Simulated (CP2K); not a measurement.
**CH2BrClO2Si (SMILES O=C(O)[SiH](Cl)Br) at MNDOD**

Aim: the vertical electron affinity of CH2BrClO2Si at MNDOD, from 2 runs. 

Program for the calculation: CP2K 2026.2.

2 further runs of the same task are left out: 1 that didn't finish, 1 set aside as unsound or not needed.

### 1 The structure to begin with

CH2BrClO2Si has 8 atoms, charge 0, and is taken as a singlet. As SMILES, `O=C(O)[SiH](Cl)Br`. The shape comes from a force field and isn't a relaxed structure. This is one conformer, not always the lowest.

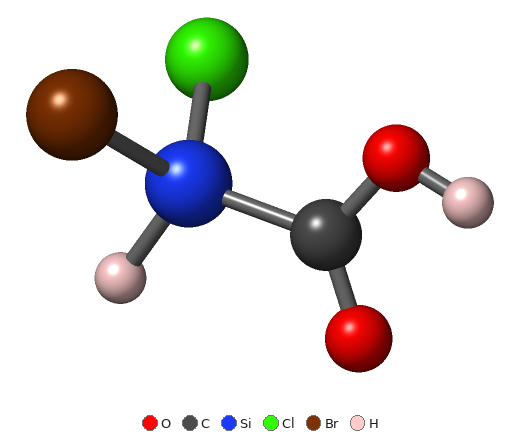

Viewed from a chosen angle; oxygen red, carbon dark grey, silicon blue, chlorine green, bromine brown, hydrogen pink.

### 2 Energy and gradient at MNDOD

File qs.inp:

```
&GLOBAL
    PROJECT qs
    RUN_TYPE ENERGY_FORCE
    PRINT_LEVEL MEDIUM
&END

&FORCE_EVAL
    METHOD Quickstep
    &DFT
        CHARGE 0
        MULTIPLICITY 1
        &QS
            METHOD MNDOD
            EPS_DEFAULT 1.0E-10
            &SE
                &COULOMB
                    CUTOFF [angstrom] 50
                    RC_RANGE [angstrom] 0
                &END
                &EXCHANGE
                    CUTOFF [angstrom] 50
                    RC_RANGE [angstrom] 0
                &END
            &END
        &END
        &POISSON
            PERIODIC NONE
            POISSON_SOLVER ANALYTIC
        &END
        &SCF
            SCF_GUESS ATOMIC
            EPS_SCF 1.0E-06
            MAX_SCF 40
            &OT ON
                MINIMIZER DIIS
                PRECONDITIONER FULL_ALL
            &END
            &OUTER_SCF
                EPS_SCF 1.0E-06
                MAX_SCF 5
            &END
        &END
        &PRINT
            &MOMENTS
                PERIODIC F
                REFERENCE COM
                MAX_MOMENT 1
            &END
            &MO_CUBES
                NLUMO 1
                NHOMO -1
                WRITE_CUBE F
            &END
            &HIRSHFELD OFF
            &END
        &END
    &END
    &SUBSYS
        &CELL
            ABC [angstrom] 20.6 19.9 19.3
            PERIODIC NONE
        &END
        &COORD
            O      0.515100    -1.676400     0.915300
            C      0.563600    -0.545100     0.354000
            O      1.749000     0.058600     0.244900
            Si    -0.903900     0.297300    -0.350800
            Cl    -0.746100     0.667800    -2.372000
            Br    -1.354300     2.231400     0.694000
            H      2.437900    -0.559600     0.692800
            H     -2.169100    -0.531200    -0.233900
        &END
        &TOPOLOGY
            &CENTER_COORDINATES
            &END
        &END
    &END
    &PRINT
        &FORCES ON
        &END
    &END
&END
```

Launch:

```sh
OMP_NUM_THREADS=1 cp2k.psmp qs.inp > qs.out
```

The program printed:

```text
CP2K| version string:                                       CP2K version 2026.2
[...]
 GLOBAL| Method name                                                        CP2K
[...]
 GLOBAL| Run type                                                   ENERGY_FORCE
[...]
                             - Atoms:                                          8
[...]
                             - Spherical basis functions:                     41
[...]
 Number of electrons:                                                         36
[...]
     1 OT DIIS     0.15E+00    0.0     0.26964729       -45.4582999902 -4.55E+01
[...]
     7 OT DIIS     0.15E+00    0.0     0.00000061       -51.5515843331 -1.08E-09
  *** SCF run converged in     7 steps ***
  Core-core repulsion energy [eV]:                           2692.17118522164674
  Core Hamiltonian energy [eV]:                             -2310.09496039129272
  Two-electron integral energy [eV]:                        -3569.73234906352400
  Electronic energy [eV]:                                   -4094.96113492305449
  Total energy [eV]:                                        -1402.78994970140775
  Atomic reference energy [eV]:                              1397.01277977991163
  Heat of formation [kcal/mol]:                              -133.22471386303880
[...]
 SE_DIPOLE| Moment [Debye]         -1.34254395      -0.03250817       0.56012382
 SE_DIPOLE| Derivative [a.u.]       0.00000000       0.00000000       0.00000000
 *** WARNING in qs_scf_post_se.F:140 :: Printing of MO cube files not ***
 *** implemented for Semi-Empirical method.                           ***
 ENERGY| Total FORCE_EVAL ( QS ) energy [hartree]            -51.551584333148597
 FORCES| Atomic forces [hartree/bohr]
 FORCES|   Atom     x               y               z               |f|
 FORCES|      1  1.93122730E-03  3.40928926E-02 -1.59884539E-02   3.77052467E-02
 FORCES|      2 -1.48826789E-02 -5.76464138E-02  2.46468753E-02   6.44365705E-02
 FORCES|      3  6.80928230E-02 -4.47022433E-02  3.63716960E-02   8.92066330E-02
 FORCES|      4 -6.96817358E-02  9.71140818E-03 -2.05719059E-02   7.33011532E-02
 FORCES|      5  4.49951103E-03 -1.11799390E-03  4.93138918E-03   6.76861206E-03
 FORCES|      6  3.67499989E-03 -4.83536150E-03 -7.34502482E-04   6.11766614E-03
 FORCES|      7 -2.43449795E-02  5.01571579E-02 -3.07982768E-02   6.36942099E-02
 FORCES|      8  3.07108330E-02  1.43405538E-02  2.14317868E-03   3.39617427E-02
 FORCES| Sum    -1.24900090E-15  2.63677968E-16 -4.92661467E-16
 FORCES| Total atomic force                                       1.36829991E-15
[...]
```

Wall time 0.69 s (1 thread of Arm Neoverse V1, shared host).

### 3 The doublet anion

File calc.inp:

```
&FORCE_EVAL
  METHOD Quickstep
  &DFT
    CHARGE -1
    MULTIPLICITY 2
    UNRESTRICTED_KOHN_SHAM T
    ! Quickstep
    &QS
      METHOD MNDOD
      EPS_DEFAULT 1.0E-10
      &SE
        &COULOMB
          CUTOFF [angstrom] 50
          RC_RANGE [angstrom] 0
        &END COULOMB
        &EXCHANGE
          CUTOFF [angstrom] 50
          RC_RANGE [angstrom] 0
        &END EXCHANGE
      &END SE
    &END QS
    &POISSON
      PERIODIC NONE
      POISSON_SOLVER ANALYTIC
    &END POISSON
    ! self-consistent field
    &SCF
      SCF_GUESS ATOMIC
      EPS_SCF 1.0E-06
      MAX_SCF 150
      ADDED_MOS 4
      &DIAGONALIZATION
        ALGORITHM STANDARD
      &END DIAGONALIZATION
      &MIXING
        METHOD DIRECT_P_MIXING
        ALPHA 0.4
      &END MIXING
    &END SCF
    ! extra output
    &PRINT
      &MOMENTS
        PERIODIC F
        REFERENCE COM
        MAX_MOMENT 1
      &END MOMENTS
      &MO ON
        ENERGIES T
        OCCUPATION_NUMBERS T
        NDIGITS 6
        &EACH
          QS_SCF 0
        &END EACH
        ADD_LAST NUMERIC
      &END MO
      &HIRSHFELD OFF
      &END HIRSHFELD
    &END PRINT
  &END DFT
  ! atoms, cell and kinds
  &SUBSYS
    &CELL
      ABC 20.6 19.9 19.3
      PERIODIC NONE
    &END CELL
    &COORD
      O      0.515100    -1.676400     0.915300
      C      0.563600    -0.545100     0.354000
      O      1.749000     0.058600     0.244900
      Si    -0.903900     0.297300    -0.350800
      Cl    -0.746100     0.667800    -2.372000
      Br    -1.354300     2.231400     0.694000
      H      2.437900    -0.559600     0.692800
      H     -2.169100    -0.531200    -0.233900
    &END COORD
    &TOPOLOGY
      &CENTER_COORDINATES
      &END CENTER_COORDINATES
    &END TOPOLOGY
  &END SUBSYS
  ! extra output
  &PRINT
    &FORCES ON
    &END FORCES
  &END PRINT
&END FORCE_EVAL

&GLOBAL
  PROJECT calc
  RUN_TYPE ENERGY_FORCE
  PRINT_LEVEL MEDIUM
&END GLOBAL
```

Launch:

```sh
OMP_NUM_THREADS=1 cp2k.psmp -i calc.inp > calc.out 2>&1
```

The program printed:

```text
CP2K| version string:                                       CP2K version 2026.2
[...]
 GLOBAL| Method name                                                        CP2K
[...]
 GLOBAL| Run type                                                   ENERGY_FORCE
[...]
                             - Atoms:                                          8
[...]
                             - Spherical basis functions:                     41
[...]
 Number of electrons:                                                         19
[...]
     1 P_Mix/Diag. 0.40E+00    0.0     0.39530224       -45.0308465027 -4.50E+01
[...]
    32 DIIS/Diag.  0.27E-06    0.0     0.00000073       -51.6030879206  3.92E-12
  *** SCF run converged in    32 steps ***
  Core-core repulsion energy [eV]:                           2692.17118522164674
  Core Hamiltonian energy [eV]:                             -2353.39301174822367
  Two-electron integral energy [eV]:                        -3485.93921412925329
  Electronic energy [eV]:                                   -4096.36261881285009
  Total energy [eV]:                                        -1404.19143359120312
  Atomic reference energy [eV]:                              1397.01277977991163
  Heat of formation [kcal/mol]:                              -165.54370269993021
[...]
 SE_DIPOLE| Moment [Debye]         -2.13164034      -0.39363496       0.40593192
 SE_DIPOLE| Derivative [a.u.]       0.00000000       0.00000000       0.00000000
 ENERGY| Total FORCE_EVAL ( QS ) energy [hartree]            -51.603087920609227
 FORCES| Atomic forces [hartree/bohr]
 FORCES|   Atom     x               y               z               |f|
 FORCES|      1  1.08198266E-02  2.12446426E-02 -2.42698185E-03   2.39644263E-02
 FORCES|      2 -1.42431684E-02 -6.85969281E-02  7.10181519E-03   7.04190469E-02
 FORCES|      3  7.79972568E-02 -4.62478752E-02  4.04245966E-02   9.92803407E-02
 FORCES|      4 -6.66489431E-02  4.30132693E-03 -8.09711740E-03   6.72766404E-02
 FORCES|      5  5.11592727E-03 -3.88098283E-03 -2.89968392E-02   2.96993505E-02
 FORCES|      6 -1.15626705E-02  4.00045641E-02  2.45297448E-02   4.83297928E-02
 FORCES|      7 -2.68623765E-02  5.05021934E-02 -2.97642977E-02   6.44823404E-02
 FORCES|      8  2.53841478E-02  2.67305923E-03 -2.77092043E-03   2.56744660E-02
 FORCES| Sum    -1.44328993E-15  6.10622664E-16  4.96130914E-16
 FORCES| Total atomic force                                       1.64380405E-15
[...]
```

It took 0.37 s on 1 thread of Arm Neoverse V1, shared host.

### 4 Outcome

Level: MNDOD.

| quantity | value |
| --- | --- |
| singlet CH2BrClO2Si: total energy | -51.55158 Eh |
| singlet CH2BrClO2Si: dipole moment | 1.46 D |
| singlet CH2BrClO2Si: heat of formation at this unrelaxed shape | -133.2 kcal/mol |
| singlet CH2BrClO2Si: largest force on an atom | 4.587 eV/Å |
| doublet anion: total energy | -51.60309 Eh |
| doublet anion: HOMO energy (highest over α and β) | -1.82 eV |
| doublet anion: LUMO energy (lowest over α and β) | 4.41 eV |
| doublet anion: heat of formation at this unrelaxed shape | -165.5 kcal/mol |
| doublet anion: largest force on an atom | 5.105 eV/Å |
| vertical electron affinity (to the doublet anion) | 1.401 eV |

In words: At fixed nuclei the extra electron is bound by 1.40 eV (32 kcal/mol). The largest force (singlet CH2BrClO2Si) is 4.59 eV/Å: the shape isn't a stationary point for this species at this level. A minimal valence basis can't be trusted even for the sign of an electron affinity.
